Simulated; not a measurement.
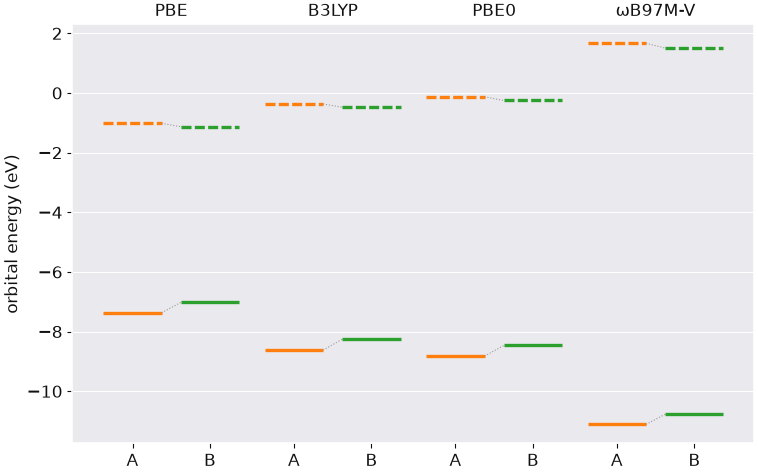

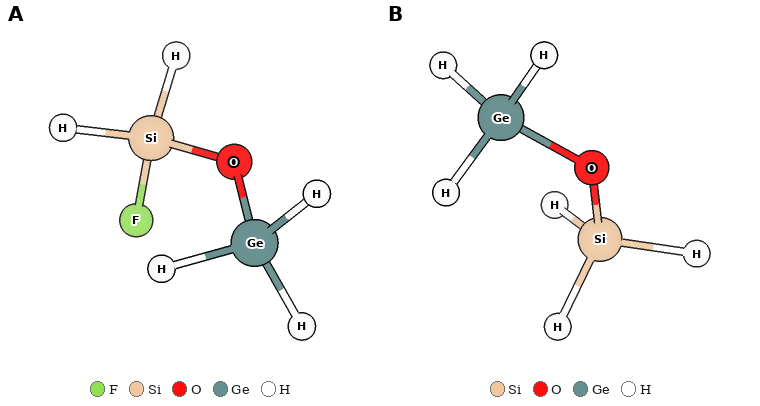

One change: A, GeSiH₅OF (SMILES F[SiH2][O][GeH3]), becomes B, GeSiH₆O (SMILES [SiH3][O][GeH3]). F on Si is replaced by H. HOMO (solid) and LUMO (dashed) computed in def2-TZVPP at PBE0-D4/def2-TZVP geometries, both minima by their frequencies, gas phase. Empty levels above zero depend strongly on the basis.

What does the change do to HOMO and LUMO?

PBE: the HOMO rises by 0.35 eV, the LUMO falls by 0.12 eV, and the separation goes from 6.35 to 5.89 eV. B3LYP: the HOMO rises by 0.37 eV, the LUMO falls by 0.11 eV, and the separation goes from 8.25 to 7.77 eV. PBE0: the HOMO rises by 0.36 eV, the LUMO falls by 0.12 eV, and the separation goes from 8.70 to 8.21 eV. ωB97M-V: the HOMO rises by 0.34 eV, the LUMO falls by 0.16 eV, and the separation goes from 12.78 to 12.27 eV.

Do the functionals agree on the effect?

They agree on the direction for both levels; the HOMO shift lies between 0.34 and 0.37 eV and the LUMO shift between −0.16 and −0.11 eV, while the separations themselves differ by up to 6.4 eV between functionals.

Caveats: one conformer of each flexible molecule.
